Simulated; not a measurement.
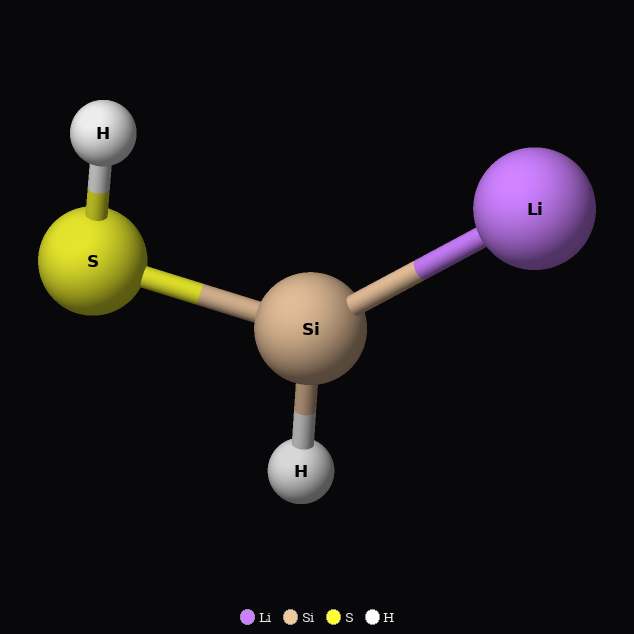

Ball-and-stick drawing of a structure.

State: charge +1, singlet. Computed geometry: PBE0-D4/def2-TZVP optimisation. No frequency run is at hand to confirm it as a minimum.

### Give the formula.

H₂LiSSi⁺, 5 atoms: 2 hydrogen, 1 lithium, 1 sulfur and 1 silicon.

### Write the SMILES.

[H]/[S+]=[SiH]\[Li]

### What is the point group of this geometry?

Cs.

Run time: the PBE0-D4/def2-TZVP relaxation behind this (5 atoms in its input) took 11 s of wall time on 2 threads of Arm Neoverse V1. The host was shared, so the time is rough. The program was a development build.
